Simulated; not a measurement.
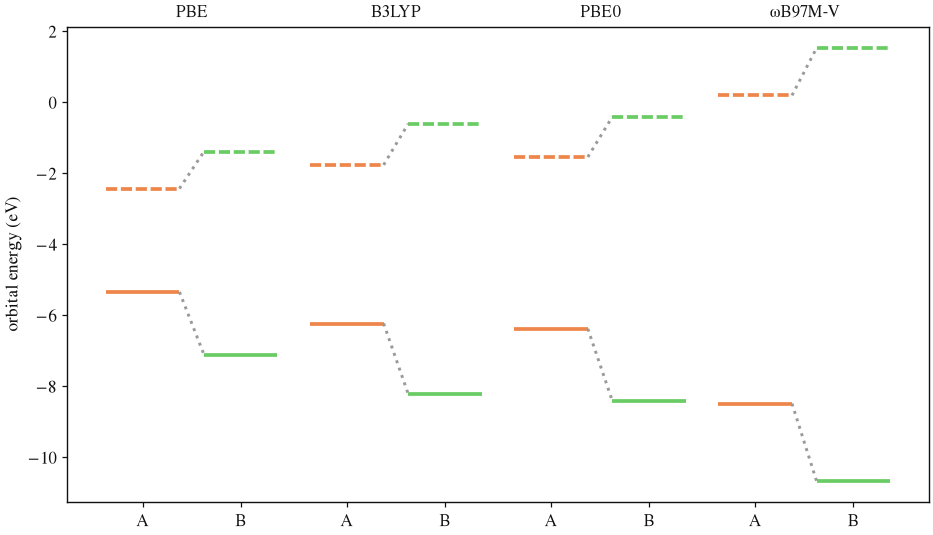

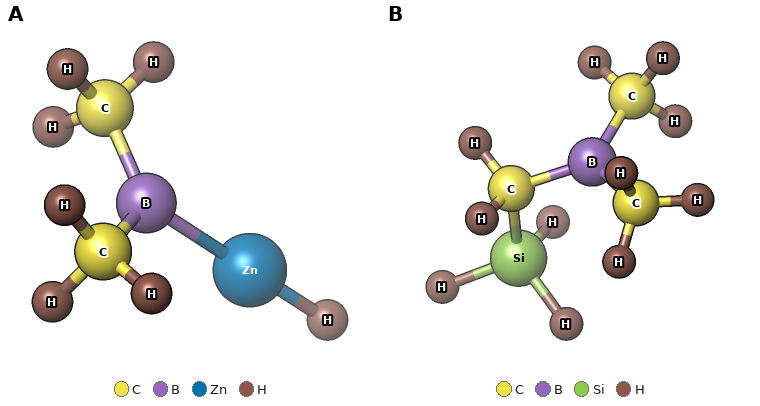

One change: A, C₂H₇BZn (SMILES C[B](C)[ZnH]), becomes B, C₃H₁₁BSi (SMILES CB(C)C[SiH3]). ZnH on B is replaced by CH₅Si (bound through C). HOMO (solid) and LUMO (dashed) computed in def2-TZVPP at PBE0-D4/def2-TZVP geometries, both minima by their frequencies, gas phase. Empty levels above zero depend strongly on the basis.

Question: What does the change do to HOMO and LUMO?

Answer: PBE: the HOMO falls by 1.76 eV, the LUMO rises by 1.04 eV, and the separation goes from 2.91 to 5.72 eV. B3LYP: the HOMO falls by 1.98 eV, the LUMO rises by 1.16 eV, and the separation goes from 4.47 to 7.60 eV. PBE0: the HOMO falls by 2.03 eV, the LUMO rises by 1.13 eV, and the separation goes from 4.84 to 8.00 eV. ωB97M-V: the HOMO falls by 2.18 eV, the LUMO rises by 1.33 eV, and the separation goes from 8.68 to 12.19 eV.

Question: Do the functionals agree on the effect?

Answer: They agree on the direction for both levels; the HOMO shift lies between −2.18 and −1.76 eV and the LUMO shift between 1.04 and 1.33 eV, while the separations themselves differ by up to 6.5 eV between functionals.

Known limits of this run: one conformer of each flexible molecule.
